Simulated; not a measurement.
# Ionisation energy of 1T-MgBr₂ bilayer

1T-MgBr₂ bilayer between vacuum on both sides (PBE-D3(BJ), 12 × 12 k-points in the plane). The curve is the electrostatic potential energy of an electron, averaged over planes parallel to the surface; zero is the valence edge.

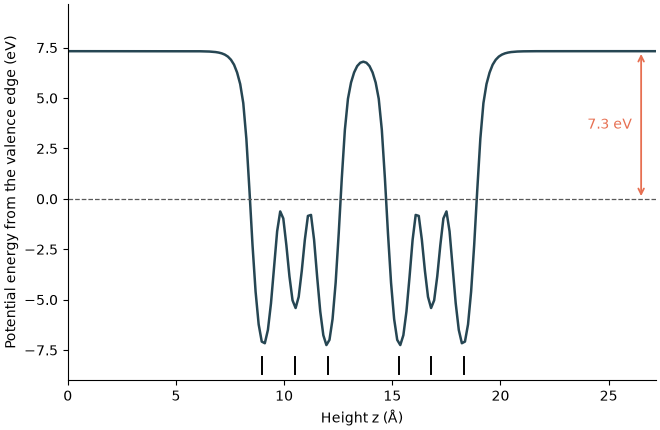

Away from the layers the potential is flat, and its height above the valence edge is the ionisation energy: 7.3 eV on both faces. The ticks at the foot mark the six atomic layers, 9.3 Å from the first to the last. Near the atoms the curve depends on how their cores are smoothed; only its flat parts count here. PBE puts the valence edge too high as a rule, so measured ionisation energies tend to be larger.

Unless a measurement is named, the values are calculated.

Run time: 21 s on 4 threads of Intel Xeon at 2.50GHz (Skylake/Cascade Lake), shared host (SCF, bands and DOS, PBE-D3(BJ), MgBr2, 6 atoms, k-mesh 12×12×1, cutoff 420 eV).
